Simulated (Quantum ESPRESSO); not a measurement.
# Thickness dependence of 2H-WTe2, part 5 of 8

What does each added layer of 2H-WTe2 bring in screening, and what does it do to the gap?

Quantum ESPRESSO 7.5; plane-wave DFT, PBE, GBRV ultrasoft pseudopotentials.

So far. Step 7 (Potential by pp.x, 1 layer): The slope in the vacuum is 0.100 eV/Å for an applied 0.10 V/Å, as it should be. Step 8 (Bands along a path, 1 layer: no field): Along this path the valence top lies at K and the conduction bottom at K.

## 10. SCF with pw.x, 1 layer: spin-orbit coupling

Spin-orbit coupling needs fully relativistic files and spinor wave functions.

Level of this step: plane-wave DFT, PBE, PseudoDojo fully relativistic norm-conserving pseudopotentials (Quantum ESPRESSO 7.5).

The input, n1.soc.in:

```
&control
  prefix = 'n1.soc'
  outdir = './out'
  pseudo_dir = './pseudo'
  calculation = 'scf'
  tprnfor = .true.
/
&system
  ibrav = 0
  nat = 3
  ntyp = 2
  ecutwfc = 68
  ecutrho = 272
  occupations = 'smearing'
  smearing = 'fd'
  degauss = 0.004
  noncolin = .true.
  lspinorb = .true.
  nbnd = 54
/
&electrons
  conv_thr = 1e-07
  mixing_beta = 0.4
  electron_maxstep = 120
  mixing_mode = 'local-TF'
/
ATOMIC_SPECIES
  Te  127.6000  Te.dojo-fr-pbe-0.4-standard.upf
  W   183.8400  W.dojo-fr-pbe-0.4-standard.upf
CELL_PARAMETERS angstrom
  3.52284876700000 0.00000000000000 0.00000000000000
  -1.76142438400000 3.05087652600000 0.00000000000000
  0.00000000000000 0.00000000000000 20.98363184400000
ATOMIC_POSITIONS crystal
  Te  0.333333333300 0.666666666700 0.412890705700
  W   0.000000000000 0.000000000000 0.500000000000
  Te  0.333333333300 0.666666666700 0.587109294300
K_POINTS automatic
  12 12 1 0 0 0
```

Command:

```bash
OMP_NUM_THREADS=1 mpirun -n 8 pw.x -nk 8 -in n1.soc.in > n1.soc.out
```

The log of the run:

```text
[banner, memory and clock lines left out]
Program PWSCF v.7.5 starts
[citation notice left out]

[...]
Message from routine setup:
[...]
bravais-lattice index     =            0
     lattice parameter (alat)  =       6.6572  a.u.
     unit-cell volume          =    1521.9342 (a.u.)^3
     number of atoms/cell      =            3
     number of atomic types    =            2
     number of electrons       =        46.00
     number of Kohn-Sham states=           54
     kinetic-energy cutoff     =      68.0000  Ry
     charge density cutoff     =     272.0000  Ry
     scf convergence threshold =      1.0E-07
     mixing beta               =       0.4000
     number of iterations used =            8  local-TF  mixing
     Exchange-correlation= PBE
                           (   1   4   3   4   0   0   0)
     Non magnetic calculation with spin-orbit

[...]
PseudoPot. # 1 for Te read from file:
     ./pseudo/Te.dojo-fr-pbe-0.4-standard.upf
     Pseudo is Norm-conserving + core correction, Zval = 16.0
     Generated using ONCVPSP code by D. R. Hamann
     Using radial grid of 1324 points, 10 beta functions with:
                l(1) =   0
                l(2) =   0
                l(3) =   1
                l(4) =   1
                l(5) =   1
                l(6) =   1
                l(7) =   2
                l(8) =   2
                l(9) =   2
               l(10) =   2

     PseudoPot. # 2 for W  read from file:
     ./pseudo/W.dojo-fr-pbe-0.4-standard.upf
     Pseudo is Norm-conserving + core correction, Zval = 14.0
     Generated using ONCVPSP code by D. R. Hamann
     Using radial grid of 1396 points, 14 beta functions with:
                l(1) =   0
                l(2) =   0
                l(3) =   1
                l(4) =   1
                l(5) =   1
                l(6) =   1
                l(7) =   2
                l(8) =   2
                l(9) =   2
               l(10) =   2
               l(11) =   3
               l(12) =   3
               l(13) =   3
               l(14) =   3

     atomic species   valence    mass     pseudopotential
     Te               16.00   127.60000     Te( 1.00)
     W                14.00   183.84000     W ( 1.00)

     12 Sym. Ops. (no inversion) found

[...]
number of k points=    19  Fermi-Dirac smearing, width (Ry)=  0.0040
[...]
Dense  grid:   115355 G-vectors     FFT dimensions: (  36,  36, 216)

     Initial potential from superposition of free atoms

     starting charge      45.9990, renormalised to      46.0000

     negative rho (up, down):  9.124E-05 0.000E+00
     Starting wfcs are   56 randomized atomic wfcs

     per-process dynamical memory:   232.9 Mb

     Self-consistent Calculation

     iteration #  1     ecut=    68.00 Ry     beta= 0.40
     Davidson diagonalization with overlap
     ethr =  1.00E-02,  avg # of iterations =  2.2

     Threshold (ethr) on eigenvalues was too large:
     Diagonalizing with lowered threshold

     Davidson diagonalization with overlap
     ethr =  2.80E-04,  avg # of iterations =  3.6

     negative rho (up, down):  1.138E-08 0.000E+00

     total energy              =    -571.26050023 Ry
     estimated scf accuracy    <       0.16083712 Ry

     iteration #  2     ecut=    68.00 Ry     beta= 0.40
[...]
total energy              =    -571.24013498 Ry
     estimated scf accuracy    <       0.08538363 Ry

     iteration #  3     ecut=    68.00 Ry     beta= 0.40
[...]
total energy              =    -571.24727729 Ry
     estimated scf accuracy    <       0.00744582 Ry

     iteration #  4     ecut=    68.00 Ry     beta= 0.40
[...]
total energy              =    -571.24732624 Ry
     estimated scf accuracy    <       0.00442113 Ry

     iteration #  5     ecut=    68.00 Ry     beta= 0.40
[...]
total energy              =    -571.24697630 Ry
     estimated scf accuracy    <       0.00175550 Ry

     iteration #  6     ecut=    68.00 Ry     beta= 0.40
[...]
total energy              =    -571.24695432 Ry
     estimated scf accuracy    <       0.00120248 Ry

[...]
iteration # 11     ecut=    68.00 Ry     beta= 0.40
[...]
negative rho (up, down):  1.571E-05 0.000E+00

[...]
total energy              =    -571.24706337 Ry
     estimated scf accuracy    <       0.00000226 Ry

     iteration # 12     ecut=    68.00 Ry     beta= 0.40
[...]
negative rho (up, down):  2.572E-05 0.000E+00

[...]
total energy              =    -571.24706413 Ry
     estimated scf accuracy    <       0.00000069 Ry

     iteration # 13     ecut=    68.00 Ry     beta= 0.40
[...]
negative rho (up, down):  4.254E-06 0.000E+00

[...]
total energy              =    -571.24706450 Ry
     estimated scf accuracy    <       0.00000053 Ry

     iteration # 14     ecut=    68.00 Ry     beta= 0.40
[...]
End of self-consistent calculation

          k = 0.0000 0.0000 0.0000 ( 14379 PWs)   bands (ev):

   -72.4885 -72.4885 -43.9008 -43.9008 -36.2452 -36.2452 -36.2386 -36.2386
   -36.1946 -36.1946 -36.1939 -36.1939 -34.7941 -34.7941 -34.7858 -34.7858
   -34.7782 -34.7782 -34.7438 -34.7438 -34.7297 -34.7297 -34.7284 -34.7284
   -34.1347 -34.1347 -34.0468 -34.0468 -11.8377 -11.8377 -10.6905 -10.6905
    -4.4182  -4.4182  -1.0245  -1.0245  -0.6272  -0.6272  -0.3242  -0.3242
     0.0221   0.0221   0.6538   0.6538   0.8357   0.8357   4.0166   4.0166
     4.3868   4.3868   4.6932   4.6932   4.9337   4.9337

          k = 0.0000 0.0962 0.0000 ( 14393 PWs)   bands (ev):

   -72.4883 -72.4883 -43.9021 -43.9021 -36.2445 -36.2445 -36.2386 -36.2386
   -36.1958 -36.1958 -36.1932 -36.1932 -34.7945 -34.7945 -34.7848 -34.7848
   -34.7778 -34.7778 -34.7449 -34.7449 -34.7299 -34.7299 -34.7278 -34.7278
   -34.1325 -34.1325 -34.0531 -34.0531 -11.7346 -11.7346 -10.6226 -10.6226
    -4.3002  -4.3002  -1.1427  -1.1427  -0.7819  -0.7819  -0.3877  -0.3877
    -0.0024  -0.0024   0.5388   0.5388   0.8128   0.8128   3.8716   3.8716
     3.9778   3.9778   4.4699   4.4699   4.6632   4.6632

[...]
the Fermi energy is     1.9249 ev

!    total energy              =    -571.24706446 Ry
     estimated scf accuracy    <       0.00000001 Ry
     smearing contrib. (-TS)   =      -0.00000074 Ry
     internal energy E=F+TS    =    -571.24706372 Ry

     The total energy is F=E-TS. E is the sum of the following terms:
     one-electron contribution =   -2662.60005691 Ry
     hartree contribution      =    1331.09898921 Ry
     xc contribution           =    -131.74363651 Ry
     ewald contribution        =     891.99764049 Ry

     convergence has been achieved in  14 iterations

     Forces acting on atoms (cartesian axes, Ry/au):

     atom    1 type  1   force =     0.00000000   -0.00000000   -0.00440591
     atom    2 type  2   force =     0.00000000    0.00000000    0.00000000
     atom    3 type  1   force =     0.00000000   -0.00000000    0.00440591

     Total force =     0.006231     Total SCF correction =     0.000256

[...]
```

It took 2.8 min on 8 MPI ranks of Arm Neoverse V1, shared host; peak memory 3.1 GiB; 22 min of CPU time.

This step gave:

- free energy: -7772.2123 eV
- Fermi energy: 1.925 eV
- valence top, on the run's zero: 1.524 eV
- conduction bottom, on the run's zero: 2.370 eV
- gap by band count: 0.8468 eV

## 11. Potential by pp.x, 1 layer

The input, n1.soc.pot.in:

```
&inputpp
  prefix = 'n1.soc'
  outdir = './out'
  filplot = 'n1.soc.pot.dat'
  plot_num = 11
/
```

Command:

```bash
OMP_NUM_THREADS=1 mpirun -n 8 pp.x -in n1.soc.pot.in > n1.soc.pot.out
```

The log of the run:

```text
[banner, memory and clock lines left out]
Program POST-PROC v.7.5 starts
[citation notice left out]

[...]
./out/n1.soc.save/

[...]
Calling punch_plot, plot_num =  11
     Writing data to file  n1.soc.pot.dat
     Message from routine chdens:
     namelist plot not found or invalid, exiting
```

Wall time 0.89 s (8 MPI ranks); peak memory 0.11 GiB.

This step gave:

| Item | Value |
| --- | --- |
| potential in the middle of the vacuum, over the valence top | 4.381 eV |

Electrostatic potential energy of an electron; zero at the highest filled level of the SCF mesh. The potential energy, planar mean by z:

| z (Å) | potential energy, planar mean (eV) |
| --- | --- |
| 0 | 4.38 |
| 2 | 4.38 |
| 4 | 4.38 |
| 6 | 4.34 |
| 8 | -5.15 |
| 10 | -12.1 |
| 12 | -13.0 |
| 14 | 3.77 |
| 16 | 4.38 |
| 18 | 4.38 |
| 20 | 4.38 |

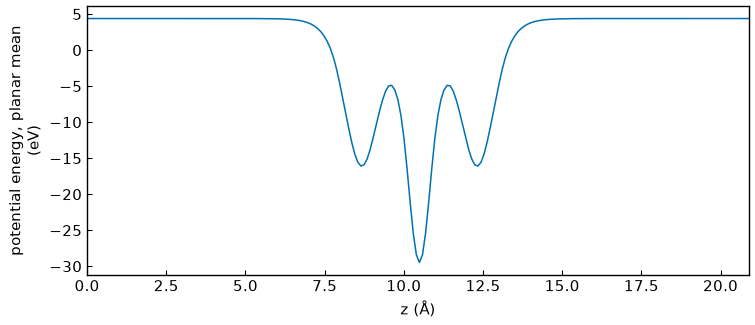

Potential energy, planar mean against z.

## 12. Band structure, 1 layer: spin-orbit coupling

The input, n1.soc.bands.in:

```
&control
  prefix = 'n1.soc.bands'
  outdir = './out'
  pseudo_dir = './pseudo'
  calculation = 'bands'
/
&system
  ibrav = 0
  nat = 3
  ntyp = 2
  ecutwfc = 68
  ecutrho = 272
  occupations = 'smearing'
  smearing = 'fd'
  degauss = 0.004
  noncolin = .true.
  lspinorb = .true.
  nbnd = 54
/
&electrons
  conv_thr = 1e-07
  mixing_beta = 0.4
  electron_maxstep = 120
  mixing_mode = 'local-TF'
/
ATOMIC_SPECIES
  Te  127.6000  Te.dojo-fr-pbe-0.4-standard.upf
  W   183.8400  W.dojo-fr-pbe-0.4-standard.upf
CELL_PARAMETERS angstrom
  3.52284876700000 0.00000000000000 0.00000000000000
  -1.76142438400000 3.05087652600000 0.00000000000000
  0.00000000000000 0.00000000000000 20.98363184400000
ATOMIC_POSITIONS crystal
  Te  0.333333333300 0.666666666700 0.412890705700
  W   0.000000000000 0.000000000000 0.500000000000
  Te  0.333333333300 0.666666666700 0.587109294300
K_POINTS crystal_b
4
  0.0000000000 0.0000000000 0.0000000000 12
  0.5000000000 0.0000000000 0.0000000000 12
  0.3333333333 0.3333333333 0.0000000000 12
  0.0000000000 0.0000000000 0.0000000000 1
```

Command:

```bash
cp -r out/n1.soc.save out/n1.soc.bands.save
cp out/n1.soc.xml out/n1.soc.bands.xml
OMP_NUM_THREADS=1 mpirun -n 8 pw.x -nk 8 -in n1.soc.bands.in > n1.soc.bands.out
```

The log of the run:

```text
[banner, memory and clock lines left out]
Program PWSCF v.7.5 starts
[citation notice left out]

[...]
Message from routine setup:
[...]
bravais-lattice index     =            0
     lattice parameter (alat)  =       6.6572  a.u.
     unit-cell volume          =    1521.9342 (a.u.)^3
     number of atoms/cell      =            3
     number of atomic types    =            2
     number of electrons       =        46.00
     number of Kohn-Sham states=           54
     kinetic-energy cutoff     =      68.0000  Ry
     charge density cutoff     =     272.0000  Ry
     Exchange-correlation= PBE
                           (   1   4   3   4   0   0   0)
     Non magnetic calculation with spin-orbit

[...]
PseudoPot. # 1 for Te read from file:
     ./pseudo/Te.dojo-fr-pbe-0.4-standard.upf
     Pseudo is Norm-conserving + core correction, Zval = 16.0
     Generated using ONCVPSP code by D. R. Hamann
     Using radial grid of 1324 points, 10 beta functions with:
                l(1) =   0
                l(2) =   0
                l(3) =   1
                l(4) =   1
                l(5) =   1
                l(6) =   1
                l(7) =   2
                l(8) =   2
                l(9) =   2
               l(10) =   2

     PseudoPot. # 2 for W  read from file:
     ./pseudo/W.dojo-fr-pbe-0.4-standard.upf
     Pseudo is Norm-conserving + core correction, Zval = 14.0
     Generated using ONCVPSP code by D. R. Hamann
     Using radial grid of 1396 points, 14 beta functions with:
                l(1) =   0
                l(2) =   0
                l(3) =   1
                l(4) =   1
                l(5) =   1
                l(6) =   1
                l(7) =   2
                l(8) =   2
                l(9) =   2
               l(10) =   2
               l(11) =   3
               l(12) =   3
               l(13) =   3
               l(14) =   3

     atomic species   valence    mass     pseudopotential
     Te               16.00   127.60000     Te( 1.00)
     W                14.00   183.84000     W ( 1.00)

     12 Sym. Ops. (no inversion) found

[...]
number of k points=    37  Fermi-Dirac smearing, width (Ry)=  0.0040
[...]
Dense  grid:   115355 G-vectors     FFT dimensions: (  36,  36, 216)

     The potential is recalculated from file :
     ./out/n1.soc.bands.save/charge-density

     Starting wfcs are   56 randomized atomic wfcs

     Band Structure Calculation
     Davidson diagonalization with overlap

     ethr =  2.17E-10,  avg # of iterations = 40.2

     End of band structure calculation

          k = 0.0000 0.0000 0.0000 ( 14379 PWs)   bands (ev):

   -72.4907 -72.4907 -43.9028 -43.9028 -36.2446 -36.2446 -36.2380 -36.2380
   -36.1940 -36.1940 -36.1933 -36.1933 -34.7935 -34.7935 -34.7852 -34.7852
   -34.7777 -34.7777 -34.7433 -34.7433 -34.7291 -34.7291 -34.7278 -34.7278
   -34.1365 -34.1365 -34.0486 -34.0486 -11.8376 -11.8376 -10.6903 -10.6903
    -4.4184  -4.4184  -1.0245  -1.0245  -0.6282  -0.6282  -0.3249  -0.3249
     0.0214   0.0214   0.6530   0.6530   0.8350   0.8350   4.0164   4.0164
     4.3865   4.3865   4.6931   4.6931   4.9335   4.9335

          k = 0.0417 0.0241 0.0000 ( 14391 PWs)   bands (ev):

   -72.4906 -72.4906 -43.9032 -43.9032 -36.2444 -36.2444 -36.2380 -36.2380
   -36.1944 -36.1944 -36.1930 -36.1930 -34.7936 -34.7936 -34.7850 -34.7850
   -34.7776 -34.7776 -34.7435 -34.7435 -34.7292 -34.7292 -34.7276 -34.7276
   -34.1359 -34.1359 -34.0502 -34.0502 -11.8117 -11.8117 -10.6733 -10.6733
    -4.3887  -4.3887  -1.0532  -1.0532  -0.6545  -0.6545  -0.3588  -0.3588
     0.0205   0.0205   0.6224   0.6224   0.8305   0.8305   3.9887   3.9887
     4.2781   4.2781   4.6261   4.6261   4.7935   4.7935

[...]
```

It took 2.2 min on 8 MPI ranks; peak memory 2 GiB.

This step gave:

| Quantity | Value |
| --- | --- |
| valence top, on the run's zero | 1.523 eV |
| conduction bottom, on the run's zero | 2.369 eV |
| gap by band count | 0.8465 eV |

Band numbers count within the set of bands kept for display. Electronic bands along the path, in eV, zero at the highest filled level of the SCF mesh; v1 is the highest filled band, c1 the lowest empty one:

| point | v4 | v3 | v2 | v1 | c1 | c2 | c3 | c4 |
| --- | --- | --- | --- | --- | --- | --- | --- | --- |
| Γ | -0.87 | -0.87 | -0.69 | -0.69 | 2.49 | 2.49 | 2.86 | 2.86 |
| M | -1.29 | -1.29 | -0.66 | -0.66 | 1.46 | 1.46 | 1.89 | 1.89 |
| K | -2.28 | -2.20 | -0.48 | 0.00 | 0.85 | 0.91 | 1.76 | 1.79 |
| Γ | -0.87 | -0.87 | -0.69 | -0.69 | 2.49 | 2.49 | 2.86 | 2.86 |

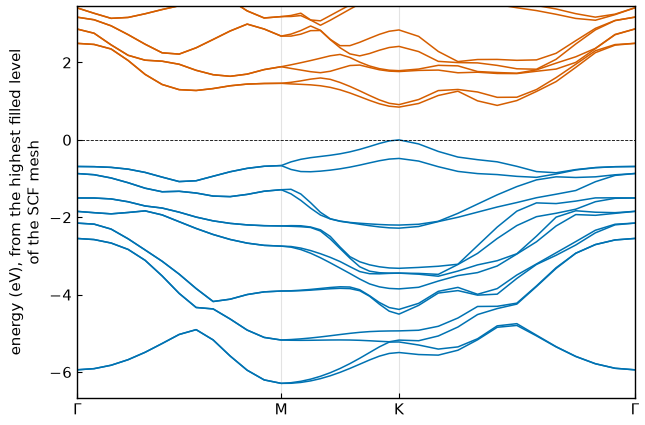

Electronic bands along the path; lines of filled and empty bands in two colours.

Along this path the valence top lies at K and the conduction bottom at K.

(Part 5 of 8 ends here.)

[Logs are printed without paths, hosts, clocks, repeated set-up lines and the standing remarks that a program may print on its own settings, such as how far it seeks lower states.]

[Hosts, paths, dates, database ids (printed as entryN), source tags and the programs' standing remarks are cut or masked in the printed files.]

[Maps of the electrostatic potential energy from the unnamed code leave out the sawtooth potential of an applied field or a dipole correction, so their vacuum need not be flat; planar profiles and work functions include it.]
